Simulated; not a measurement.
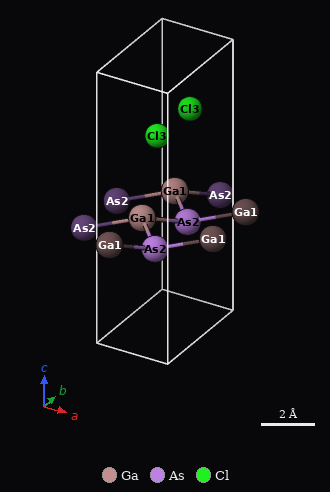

**Figure 1.** The structure (ball-and-stick view of the 1 × 2 repeat of the cell, with the vacuum cut short, seen slightly off an axis; neighbours outside the cell are drawn fainter; atoms are numbered from 1 in the order of the input).

## GaAsCl: single-point calculation (part 1 of 3)

GaAsCl (slab, 3 atoms in the cell), computed with DFT PBE+D3(BJ), scalar-relativistic, plane waves, PAW, PAW set soft_1, spin-polarised.

Figures and captions count atoms from 1; the log counts them from 0 in places.

The input:
```yaml
crystal:
  lattice:
    - [4.0241507618, 0.0, 0.0]
    - [-2.0120753809, 3.4850167884, 0.0]
    - [0.0, 0.0, 17.6876031795]
  atoms:
    - { symbol: Ga, position: [0.3333333333, 0.6666666667, 0.259368278] }
    - { symbol: As, position: [0.6666666667, 0.3333333333, 0.2261470907] }
    - { symbol: Cl, position: [0.4444444444, 0.8888888889, 0.4346322733], spin: 1.0 }
basis:
  ecutwfc: 420
kpoints:
  mp_grid: { grid: [9, 9, 1] }
hamiltonian:
  xc: pbe
  pseudopotentials: { kind: paw, paw: { folder: soft_1 } }
  dispersion: d3bj
scf:
  occupations: { method: gaussian, width: 0.05 }
output:
  forces: true
  eigenvalues: true
  populations: true
  write_density: true
  write_potential: true
  elf: true
  volumetric_format: npy
magnetization:
  spin_polarized: true
efield:
  axis: 3
  dipole_correction: true
  ramp_width: 0.04
```

Hardware: 1 thread of AMD EPYC (Zen 5), 32 GiB of memory available, shared host.

Launched with:
```bash
dft run input.yaml --threads 1 --pin off --max-ram 3072MiB --backend cpu --events-out ev --progress --plain --runs-dir out
```

Log:
```
Engine: dft, x86_64-unknown-linux-gnu
Pseudopotentials: kind: paw
Pseudopotential: Ga, paw, valence charge 13, recommended cutoff 420 eV (normal), [file]
Pseudopotential: As, paw, valence charge 15, recommended cutoff 420 eV (normal), [file]
Pseudopotential: Cl, paw, valence charge 7, recommended cutoff 420 eV (normal), [file]
Functional definition: PBE
  parameter kappa = 0.804
  parameter beta = 0.06672455060314922
  exchange = pbe_x(kappa = kappa, mu = beta*pi^2/3)
  correlation = pbe_c(beta = beta)
Crystal: 3 atoms, lattice volume = 248.055 Å³
Basis set: ecut = 420 eV, 4895 PW (Γ), exchange–correlation on 54×54×240 points (8 copies of the dense FFT grid, shifted against one another)
Bands: 22, of which v1, the nominal top of the filled ones, is band 18 counted from 1 (17 counted from 0)
Symmetry: 2 space group operations
k-points: 25 of 81 (time reversal used)
Non-local potential: Ga, projectors of the file, l = 0: 2, l = 1: 2, l = 2: 3, l = 3: 1
Non-local potential: As, projectors of the file, l = 0: 2, l = 1: 2, l = 2: 3, l = 3: 1
Non-local potential: Cl, projectors of the file, l = 0: 2, l = 1: 2, l = 2: 1
PAW form: soft (Blöchl's): semilocal exchange-correlation on the pseudo side does not see the compensation charge
PAW one-centre angular grid: Ga, 590 points (default); XC on 64 Gauss nodes
PAW one-centre angular grid: As, 590 points (default); XC on 64 Gauss nodes
PAW one-centre angular grid: Cl, 110 points (default); XC on 64 Gauss nodes
Initial density: superposition of atomic densities (neutral atoms: chi_scale 0, normalization atom)
Starting moments: Σ|m| = 1 μB on 1 of 3 sites
Initial wavefunctions: pseudopotential atomic-orbital guess
Functional: x = pbe(κ = 0.804, μ = 0.2195149727645171), c = pbe(β = 0.06672455060314922)
```

Cost: the PBE+D3(BJ) single point behind this (3 atoms in its input) took 19 s (wall time) on one thread of AMD EPYC 9R45 (Zen 5). The machine was shared with other jobs. The program was a development build.
